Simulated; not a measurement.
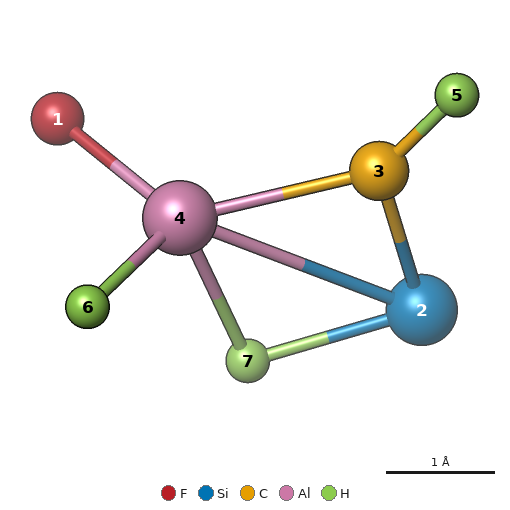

Orthographic view. Atoms fade into the background with distance from the viewer. State: charge −1, singlet. The geometry was computed by an optimisation with PBE-D4/def2-SVPD. No frequency run is at hand to confirm it as a minimum.

Give the geometry as a Z-matrix, atoms in numerical order, with these reference atoms: 2 to 1; 3 to 2, 1; 4 to 1, 3, 2; 5 to 3, 2, 4; 6 to 4, 1, 3; 7 to 2, 3, 5.

```
F  
Si   1   3.837
C    2   1.786   1    56.2
Al   1   1.750   3    30.2   2    80.7
H    3   1.101   2   125.1   4  -177.5
H    4   1.620   1   106.9   3   160.4
H    2   1.691   3    90.4   5   179.8
```

Timing: the run behind this (7 atoms in its input) took 87 s on 2 threads of Arm Neoverse V2. The host was shared with other jobs. The program was a development build.
